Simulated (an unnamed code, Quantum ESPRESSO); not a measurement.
# BeCo in the Bh ordering: electron–phonon coupling with Quantum ESPRESSO

Aim: mode couplings and λ of BeCo in the Bh ordering by double-delta sums in Quantum ESPRESSO. The first relaxation steps of the session are not shown, so no cell shown is the starting entry, unless a step says so.

Method: DFT PBE, scalar-relativistic, plane waves, PAW, in the first sound run; inputs show where later runs differ, in the unnamed code and Quantum ESPRESSO 7.5.

The structure was built from a prototype and need not be the compound's stable phase.

## 1. The cell after earlier relaxation steps

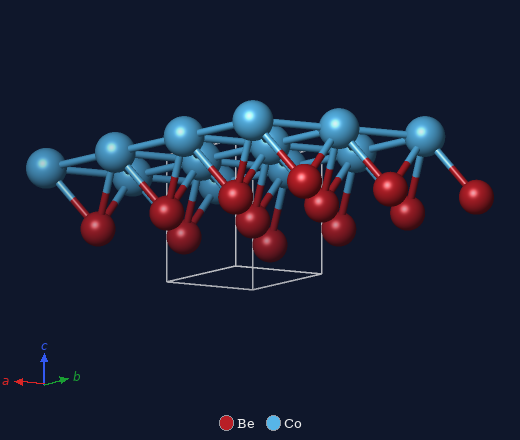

Start, viewed from a free direction; beryllium red, cobalt blue. 3×4×1 cells are drawn.

## 2. Tight relaxation

Phonons are second derivatives about the minimum, so the remaining forces must be small: the thresholds are tightened. Earlier relaxation steps are not shown.

input.yaml reads:

```yaml
crystal:
  lattice:
    - [2.440619312, 2.9505e-06, 0.0]
    - [-1.2203122113, 2.1136368499, 0.0]
    - [0.0, 0.0, 3.5252629504]
  atoms:
    - { symbol: Be, position: [0.3333333333, 0.6666666667, 0.25] }
    - { symbol: Co, position: [0.6666666667, 0.3333333333, 0.75], spin: 0.18 }
kpoints:
  mp_grid: { grid: [15, 15, 8] }
hamiltonian:
  xc: pbe
scf:
  occupations: { method: gaussian, width: 0.15 }
output:
  forces: true
  stress: true
  eigenvalues: true
  populations: true
magnetization:
  spin_polarized: true
relax:
  adjacent_minimum: "off"
  f_tol: 0.001
  max_steps: 60
  cell: { stress_tol: 0.01 }
```

Launch:

```bash
$ dft run input.yaml --threads 4 --pin off --max-ram 8192MiB --backend cpu --events-out ev --progress --plain --runs-dir out
```

Numbers of over 12 decimals in the logs are rounded to 6 here.

The log of the run:

```text
[the first part of the log is left out]
  E_aug_tail   = 0.000109  (compensation charges beyond the density's cutoff)
  E_ewald      = -2313.341197
  E_smearing   = -0.019927  (= −TS)
  E_closure    = 0.000000  (closes the sum)
  Σ components = -5219.210017   (vs F -5219.210017, Δ=0.00e0)
--- Forces (eV/Å), atoms counted from 1 ---
  atom   1  Be    -0.00000000     0.00000000    -0.00000000
  atom   2  Co    -0.00000000    -0.00000000     0.00000000
  max |Σ_I F_I| component: 4.63e-17 eV/Å
--- Stress (GPa, compression-positive) ---
        0.004973      -0.000000      -0.000000
       -0.000000       0.004973      -0.000000
       -0.000000      -0.000000      -0.004228
  P = ⅓ Tr σ = 0.0019 GPa (0.019 kbar)
--- Band table (eV; the first three rows and the last of 270) ---
  k-point 0 ↑: bands = ["-80.5454", "-43.7740", "-43.7740", "-43.5898", "4.5622", "10.7665", "12.6384", "12.6384", "13.6082", "14.1446", "14.1446", "21.5615", "29.3731", "29.3731"]
  k-point 1 ↑: bands = ["-80.5454", "-43.7740", "-43.7740", "-43.5902", "4.7372", "10.5178", "12.6438", "12.6438", "13.2507", "14.1305", "14.1305", "22.4385", "29.3955", "29.3955"]
  k-point 2 ↑: bands = ["-80.5454", "-43.7739", "-43.7739", "-43.5913", "5.2539", "9.7029", "12.6572", "12.6572", "12.7248", "14.0967", "14.0967", "24.5887", "29.4449", "29.4449"]
  k-point 134 ↓: bands = ["-80.4125", "-43.9075", "-43.9051", "-43.4769", "10.9981", "11.4867", "11.7082", "12.2141", "13.7585", "14.8122", "18.3223", "19.0956", "21.3033", "22.6720"]
--- Relaxed structure (1 steps of the walk, 1 accepted, 1 SCFs on fresh bases) ---
  F+E_penalty+E_count = -5219.21001743 eV   max|allowed force component| = 4.626e-17 eV/Å   (the final SCF, on the basis selected at the relaxed cell)
  cell:  # Å, volume = 18.1854 Å³
    - [2.440619, 2.950553142868224e-6, 0.0]
    - [-1.220312, 2.113637, 0.0]
    - [0.0, 0.0, 3.5252629504]
  atoms:
    - { symbol: Be, position: [0.333333, 0.666667, 0.25] }
    - { symbol: Co, position: [0.666667, 0.333333, 0.75] }
--- Löwdin populations: 2 sites ---
  site symbol       q [e]    m [muB]
     0     Be      1.0469    -0.0008
     1     Co     17.2082     0.0656
  spilling = 0.039204 (of n_electrons = 19.000000)
```

It took 7.1 s on 4 threads of Arm Neoverse V1, shared host; peak memory 0.38 GiB; 26 s of CPU time.

Little changed from the start: no atom moved by 0.005 Å and no cell edge by 0.1 %.

This step gave:

```yaml
magnetization: 0.05887 μB
absolute_magnetization: 0.07308 μB
site_moments: -0.003180, 0.06545 μB
pressure: 0.001906 GPa
volume_per_atom: 9.093 Å³
metallic_on_mesh: yes
gap_on_the_k_mesh: 0 eV
```

The largest force is now zero by symmetry and the largest stress component 0.0050 GPa.

## 3. Ground state with pw.x

ph.x needs a tightly converged ground state on the same k mesh; the cell is that of the step before.

This step: DFT PBE, scalar-relativistic, plane waves, GBRV ultrasoft pseudopotentials (Quantum ESPRESSO 7.5).

pw.in reads:

```
 &control
    calculation='scf',
    prefix='x',
    outdir='./tmp',
    pseudo_dir='./pseudo',
    tprnfor=.true.,
    tstress=.true.,
 /
 &system
    ibrav=0,
    nat=2,
    ntyp=2,
    ecutwfc=52.0,
    ecutrho=416.0,
    occupations='smearing',
    smearing='fd',
    degauss=0.00734986,
    nbnd=20,
    nspin=2,
    starting_magnetization(1)=-0.003,
    starting_magnetization(2)=0.008,
 /
 &electrons
    conv_thr=1.0d-11,
    mixing_beta=0.5,
 /
ATOMIC_SPECIES
 Be      9.0122  Be.upf
 Co     58.9332  Co.upf
CELL_PARAMETERS angstrom
     2.440619312    0.000002951    0.000000000
    -1.220312211    2.113636850    0.000000000
     0.000000000    0.000000000    3.525262950
ATOMIC_POSITIONS crystal
 Be     0.333333333   0.666666667   0.250000000
 Co     0.666666667   0.333333333   0.750000000
K_POINTS automatic
 10 10 6 0 0 0
```

Launch:

```bash
$ OMP_NUM_THREADS=1 mpirun -n 4 pw.x -nk 4 -in pw.in > pw.x.log
```

The log of the run:

```text
Program PWSCF v.7.5

     This program is part of the open-source Quantum ESPRESSO suite
     for quantum simulation of materials; please cite
         "P. Giannozzi et al., J. Phys.:Condens. Matter 21 395502 (2009);
         "P. Giannozzi et al., J. Phys.:Condens. Matter 29 465901 (2017);
         "P. Giannozzi et al., J. Chem. Phys. 152 154105 (2020);
     in publications or presentations arising from this work. More details at

     Message from routine setup:
     using ibrav=0 with symmetry is DISCOURAGED, use correct ibrav instead

     G-vector sticks info
     --------------------
     sticks:   dense  smooth     PW     G-vecs:    dense   smooth      PW
     Sum         595     313     91                17485     6235    1127

     Using Slab Decomposition

     bravais-lattice index     =            0
     lattice parameter (alat)  =       4.6121  a.u.
     unit-cell volume          =     122.7210 (a.u.)^3
     number of atoms/cell      =            2
     number of atomic types    =            2
     number of electrons       =        21.00
     number of Kohn-Sham states=           20
     kinetic-energy cutoff     =      52.0000  Ry
     charge density cutoff     =     416.0000  Ry
     scf convergence threshold =      1.0E-11
     mixing beta               =       0.5000
     number of iterations used =            8  plain     mixing
     Exchange-correlation= SLA  PW   PBE  PBE
                           (   1   4   3   4   0   0   0)

     celldm(1)=   4.612102  celldm(2)=   0.000000  celldm(3)=   0.000000
     celldm(4)=   0.000000  celldm(5)=   0.000000  celldm(6)=   0.000000

     crystal axes: (cart. coord. in units of alat)
               a(1) = (   1.000000   0.000001   0.000000 )
               a(2) = (  -0.500001   0.866025   0.000000 )
               a(3) = (   0.000000   0.000000   1.444413 )

     reciprocal axes: (cart. coord. in units 2 pi/alat)
               b(1) = (  0.999999  0.577351 -0.000000 )
               b(2) = ( -0.000001  1.154701  0.000000 )
               b(3) = (  0.000000 -0.000000  0.692323 )

     PseudoPot. # 1 for Be read from file:
     ./pseudo/Be.upf
     Pseudo is Ultrasoft, Zval =  4.0
     Using radial grid of  769 points,  6 beta functions with:
                l(1) =   0
                l(2) =   0
                l(3) =   0
                l(4) =   1
                l(5) =   1
                l(6) =   2
     Q(r) pseudized with 10 coefficients,  rinner =    1.000   1.000   1.000
                                                       1.000   1.000

     PseudoPot. # 2 for Co read from file:
     ./pseudo/Co.upf
     Pseudo is Ultrasoft + core correction, Zval = 17.0
     Using radial grid of  863 points,  6 beta functions with:
                l(1) =   0
                l(2) =   0
                l(3) =   1
                l(4) =   1
                l(5) =   2
                l(6) =   2
     Q(r) pseudized with  8 coefficients,  rinner =    1.200   1.200   1.200
                                                       1.200   1.200

     atomic species   valence    mass     pseudopotential
     Be                4.00     9.01220     Be( 1.00)
     Co               17.00    58.93320     Co( 1.00)

     Starting magnetic structure
     atomic species   magnetization
     Be             -0.003
     Co              0.008

      6 Sym. Ops. (no inversion) found ( 3 have fractional translation)

   Cartesian axes

     site n.     atom                  positions (alat units)
         1        Be     tau(   1) = (  -0.0000007   0.5773503   0.3611033  )
         2        Co     tau(   2) = (   0.4999997   0.2886757   1.0833100  )

     number of k points=    72  Fermi-Dirac smearing, width (Ry)=  0.0073
                       cart. coord. in units 2pi/alat
        k(    1) = (   0.0000000   0.0000000   0.0000000), wk =   0.0016667
        k(    2) = (   0.0000000   0.0000000   0.1153871), wk =   0.0033333
        k(    3) = (   0.0000000   0.0000000   0.2307742), wk =   0.0033333
        k(    4) = (   0.0000000   0.0000000  -0.3461613), wk =   0.0016667
        k(    5) = (  -0.0000001   0.1154701   0.0000000), wk =   0.0100000
        k(    6) = (  -0.0000001   0.1154701   0.1153871), wk =   0.0200000
        k(    7) = (  -0.0000001   0.1154701   0.2307742), wk =   0.0200000
        k(    8) = (  -0.0000001   0.1154701  -0.3461613), wk =   0.0100000
        k(    9) = (  -0.0000003   0.2309401   0.0000000), wk =   0.0100000
        k(   10) = (  -0.0000003   0.2309401   0.1153871), wk =   0.0200000
        k(   11) = (  -0.0000003   0.2309401   0.2307742), wk =   0.0200000
        k(   12) = (  -0.0000003   0.2309401  -0.3461613), wk =   0.0100000
        k(   13) = (  -0.0000004   0.3464102   0.0000000), wk =   0.0100000
        k(   14) = (  -0.0000004   0.3464102   0.1153871), wk =   0.0200000
        k(   15) = (  -0.0000004   0.3464102   0.2307742), wk =   0.0200000
        k(   16) = (  -0.0000004   0.3464102  -0.3461613), wk =   0.0100000
[...]
k(   65) = (   0.2000006  -0.4618800   0.0000000), wk =   0.0100000
        k(   66) = (   0.2000006  -0.4618800   0.1153871), wk =   0.0200000
        k(   67) = (   0.2000006  -0.4618800   0.2307742), wk =   0.0200000
        k(   68) = (   0.2000006  -0.4618800  -0.3461613), wk =   0.0100000
        k(   69) = (   0.2999994   0.5196156   0.0000000), wk =   0.0100000
        k(   70) = (   0.2999994   0.5196156   0.1153871), wk =   0.0200000
        k(   71) = (   0.2999994   0.5196156   0.2307742), wk =   0.0200000
        k(   72) = (   0.2999994   0.5196156  -0.3461613), wk =   0.0100000

     Dense  grid:    17485 G-vectors     FFT dimensions: (  30,  30,  48)

     Smooth grid:     6235 G-vectors     FFT dimensions: (  24,  24,  32)

     Check: negative core charge=   -0.000028
     Generating pointlists ...
     new r_m :   0.3814 (alat units)  1.7591 (a.u.) for type    1
     new r_m :   0.3814 (alat units)  1.7591 (a.u.) for type    2

     Initial potential from superposition of free atoms

     starting charge      19.9998, renormalised to      21.0000
     Starting wfcs are   18 randomized atomic wfcs +    2 random wfcs

     Self-consistent Calculation

     iteration #  1     ecut=    52.00 Ry     beta= 0.50
     Davidson diagonalization with overlap
     ethr =  1.00E-02,  avg # of iterations =  4.6

     total energy              =    -319.70362328 Ry
     estimated scf accuracy    <      12.87878182 Ry

     total magnetization       =     0.06 Bohr mag/cell
     absolute magnetization    =     0.07 Bohr mag/cell

     iteration #  2     ecut=    52.00 Ry     beta= 0.50
     Davidson diagonalization with overlap
     ethr =  1.00E-02,  avg # of iterations =  2.7

     total energy              =    -325.66349461 Ry
     estimated scf accuracy    <      23.94076842 Ry

     total magnetization       =     0.00 Bohr mag/cell
     absolute magnetization    =     0.01 Bohr mag/cell

     iteration #  3     ecut=    52.00 Ry     beta= 0.50
     Davidson diagonalization with overlap
     ethr =  1.00E-02,  avg # of iterations =  2.0

     total energy              =    -326.84260911 Ry
     estimated scf accuracy    <       3.00201309 Ry

     total magnetization       =     0.02 Bohr mag/cell
     absolute magnetization    =     0.03 Bohr mag/cell

     iteration #  4     ecut=    52.00 Ry     beta= 0.50
     Davidson diagonalization with overlap
     ethr =  1.00E-02,  avg # of iterations =  1.0

     total energy              =    -326.85459052 Ry
     estimated scf accuracy    <       0.99953220 Ry

     total magnetization       =     0.04 Bohr mag/cell
     absolute magnetization    =     0.05 Bohr mag/cell

     iteration #  5     ecut=    52.00 Ry     beta= 0.50
     Davidson diagonalization with overlap
     ethr =  4.76E-03,  avg # of iterations =  1.0

     total energy              =    -326.62692685 Ry
     estimated scf accuracy    <       0.87144833 Ry

     total magnetization       =     0.05 Bohr mag/cell
     absolute magnetization    =     0.06 Bohr mag/cell

     iteration #  6     ecut=    52.00 Ry     beta= 0.50
     Davidson diagonalization with overlap
     ethr =  4.15E-03,  avg # of iterations =  1.0

     total energy              =    -326.75168958 Ry
     estimated scf accuracy    <       0.05887847 Ry

     total magnetization       =     0.06 Bohr mag/cell
     absolute magnetization    =     0.08 Bohr mag/cell

     iteration #  7     ecut=    52.00 Ry     beta= 0.50
     Davidson diagonalization with overlap
     ethr =  2.80E-04,  avg # of iterations =  1.4

     total energy              =    -326.75741259 Ry
     estimated scf accuracy    <       0.00049539 Ry

     total magnetization       =     0.04 Bohr mag/cell
     absolute magnetization    =     0.06 Bohr mag/cell

     iteration #  8     ecut=    52.00 Ry     beta= 0.50
     Davidson diagonalization with overlap
     ethr =  2.36E-06,  avg # of iterations =  3.0

     total energy              =    -326.75705469 Ry
     estimated scf accuracy    <       0.00336736 Ry

     total magnetization       =     0.03 Bohr mag/cell
     absolute magnetization    =     0.05 Bohr mag/cell

     iteration #  9     ecut=    52.00 Ry     beta= 0.50
     Davidson diagonalization with overlap
     ethr =  2.36E-06,  avg # of iterations =  2.0

     total energy              =    -326.75738164 Ry
     estimated scf accuracy    <       0.00007363 Ry

     total magnetization       =     0.03 Bohr mag/cell
     absolute magnetization    =     0.04 Bohr mag/cell

     iteration # 10     ecut=    52.00 Ry     beta= 0.50
     Davidson diagonalization with overlap
     ethr =  3.51E-07,  avg # of iterations =  1.1

     total energy              =    -326.75738914 Ry
     estimated scf accuracy    <       0.00024004 Ry

     total magnetization       =     0.02 Bohr mag/cell
     absolute magnetization    =     0.03 Bohr mag/cell

     iteration # 11     ecut=    52.00 Ry     beta= 0.50
     Davidson diagonalization with overlap
     ethr =  3.51E-07,  avg # of iterations =  1.0

     total energy              =    -326.75736953 Ry
     estimated scf accuracy    <       0.00008505 Ry

     total magnetization       =     0.02 Bohr mag/cell
     absolute magnetization    =     0.03 Bohr mag/cell

     iteration # 12     ecut=    52.00 Ry     beta= 0.50
     Davidson diagonalization with overlap
     ethr =  3.51E-07,  avg # of iterations =  1.1

     total energy              =    -326.75738903 Ry
     estimated scf accuracy    <       0.00000242 Ry

     total magnetization       =     0.00 Bohr mag/cell
     absolute magnetization    =     0.00 Bohr mag/cell

     iteration # 13     ecut=    52.00 Ry     beta= 0.50
     Davidson diagonalization with overlap
     ethr =  1.15E-08,  avg # of iterations =  1.6

     total energy              =    -326.75738983 Ry
     estimated scf accuracy    <       0.00000004 Ry

     total magnetization       =     0.00 Bohr mag/cell
     absolute magnetization    =     0.00 Bohr mag/cell

     iteration # 14     ecut=    52.00 Ry     beta= 0.50
     Davidson diagonalization with overlap
     ethr =  1.95E-10,  avg # of iterations =  2.0

     total energy              =    -326.75738984 Ry
     estimated scf accuracy    <          4.9E-09 Ry

     total magnetization       =     0.00 Bohr mag/cell
     absolute magnetization    =     0.00 Bohr mag/cell

     iteration # 15     ecut=    52.00 Ry     beta= 0.50
     Davidson diagonalization with overlap
     ethr =  2.32E-11,  avg # of iterations =  2.0

     total energy              =    -326.75738985 Ry
     estimated scf accuracy    <          1.5E-10 Ry

     total magnetization       =    -0.00 Bohr mag/cell
     absolute magnetization    =     0.00 Bohr mag/cell

     iteration # 16     ecut=    52.00 Ry     beta= 0.50
     Davidson diagonalization with overlap
     ethr =  6.91E-13,  avg # of iterations =  2.0

     total energy              =    -326.75738985 Ry
     estimated scf accuracy    <          2.4E-11 Ry

     total magnetization       =     0.00 Bohr mag/cell
     absolute magnetization    =     0.00 Bohr mag/cell

     iteration # 17     ecut=    52.00 Ry     beta= 0.50
     Davidson diagonalization with overlap
     ethr =  1.13E-13,  avg # of iterations =  2.0

     Magnetic moment per site  (integrated on atomic sphere of radius R)
     atom   1 (R=0.381)  charge=  3.1176  magn=  0.0000
     atom   2 (R=0.381)  charge= 15.1540  magn= -0.0000

     End of self-consistent calculation

     Number of k-points >= 100: set verbosity='high' to print the bands.

     the Fermi energy is    14.3184 ev

!    total energy              =    -326.75738985 Ry
     estimated scf accuracy    <          2.4E-12 Ry
     smearing contrib. (-TS)   =      -0.00320232 Ry
     internal energy E=F+TS    =    -326.75418753 Ry

     The total energy is F=E-TS. E is the sum of the following terms:
     one-electron contribution =    -211.18021515 Ry
     hartree contribution      =     111.97086902 Ry
     xc contribution           =     -37.76565840 Ry
     ewald contribution        =    -189.77918300 Ry

     total magnetization       =    -0.00 Bohr mag/cell
     absolute magnetization    =     0.00 Bohr mag/cell

     convergence has been achieved in  17 iterations

     Forces acting on atoms (cartesian axes, Ry/au):

     atom    1 type  1   force =    -0.00000000    0.00000000    0.00000000
     atom    2 type  2   force =     0.00000000   -0.00000000    0.00000000

     Total force =     0.000000     Total SCF correction =     0.000000

     Computing stress (Cartesian axis) and pressure

          total   stress  (Ry/bohr**3)                   (kbar)     P=       -4.50
  -0.00006569   0.00000000   0.00000000           -9.66        0.00        0.00
   0.00000000  -0.00006569  -0.00000000            0.00       -9.66       -0.00
   0.00000000   0.00000000   0.00003955            0.00        0.00        5.82

     Writing all to output data dir ./tmp/x.save/ :
     XML data file, charge density, pseudopotentials, collected wavefunctions

   JOB DONE.
```

This step gave:

```yaml
pressure: -0.4500 GPa
```

With these potentials, mesh and smearing the cell is at -0.45 GPa.

(Part 1 of 6 ends here.)

[Logs are printed without paths, hosts, clocks, repeated set-up lines and the standing remarks that a program may print on its own settings, such as how far it seeks lower states.]

[Hosts, paths, dates, database ids (printed as entryN), source tags and the programs' standing remarks are cut or masked in the printed files.]
